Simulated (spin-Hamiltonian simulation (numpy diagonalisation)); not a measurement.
# Zeeman diagram of a spin-3/2 vacancy

Levels of a spin Hamiltonian for a vacancy with spin 3/2 with the field along y. Spin S = 3/2; g = 2.0030; D = 28.2 MHz; E = 2.82 MHz.

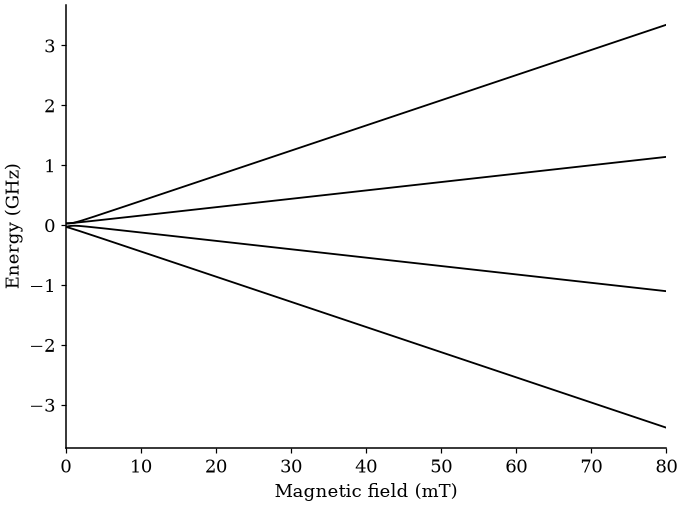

The diagram has 4 levels: 2S + 1 = 4 for the electron spin; the nucleus is left out. At zero field they fall into two groups, 57.2 MHz apart. The splitting is the zero-field splitting of the electron spin. Levels 2 and 3, counted from below, come closest at 0.7 mT, where 44.0 MHz still part them. Levels 3 and 4, counted from below, cross at 0.9 mT.

Values given without a source come from calculations.
